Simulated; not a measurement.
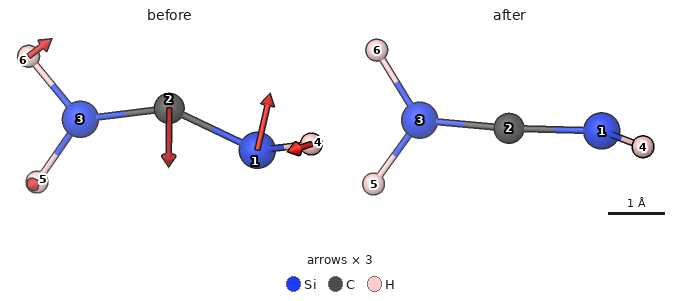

The structure of CH3Si2 (multiplicity 2) before (left) and after (right) a relaxation, at one scale. The red arrows give the displacements, magnified 3 times.

Style: ball-and-stick. Shown at a tilt.

The calculation used an electronic-structure code, UKS PBE0-D4/def2-TZVP.

Input
```yaml
crystal:
  periodic: [false, false, false]
  atoms:
    - {symbol: Si, position_ang: [-0.939980, -1.678790, -0.658920]}
    - {symbol: C, position_ang: [-0.497330, -0.217480, 0.214600]}
    - {symbol: Si, position_ang: [0.861400, 0.879900, 0.351170]}
    - {symbol: H, position_ang: [-2.352100, -2.031380, -0.909230]}
    - {symbol: H, position_ang: [1.958470, 1.310710, -0.536570]}
    - {symbol: H, position_ang: [0.969540, 1.737030, 1.538950]}
basis:
  gaussian: {orbitals: def2-TZVP}
magnetization: {spin_polarized: true, initial_magnetization: 1}
hamiltonian: {xc: pbe0, dispersion: d4}
relax: {f_tol: 0.005, max_steps: 200}
```

Run as
```bash
dft run in.yaml --threads 2 --pin off --events-out ev --progress --plain --max-ram 4352MiB
```

Question: Summarise the run.

Answer: Over 11 accepted moves (13 points after the start) the energy falls by 0.299 eV. The largest force component goes from 1.2 to 0.0016 eV/Å. The line search rejected the trial steps at points 7, 8 of the run, counted from 0. The atom that moves furthest after the best rigid fit is C2 (0.40 Å). Largest moves by element: C 0.40 Å, Si 0.36 Å, H 0.19 Å. Near-neighbour distances that change, for instance: Si1–C2 1.759 → 1.670 Å, C2–Si3 1.752 → 1.695 Å, Si1–H4 1.477 → 1.501 Å, Si3–H6 1.469 → 1.481 Å. Bond angles that change, for instance: Si1–C2–Si3 139.0° → 162.8°, C2–Si3–H5 135.4° → 123.6°, H5–Si3–H6 105.2° → 112.5°. Among other motions, groups turn about C2–Si3 by about 65°, Si1–C2 by about 25°.

Timing: the PBE0-D4/def2-TZVP relaxation behind this (6 atoms in its input) needed 39 s on 2 threads of Intel Xeon Platinum 8488C. The host was shared, so the time is rough. The program was a development build.
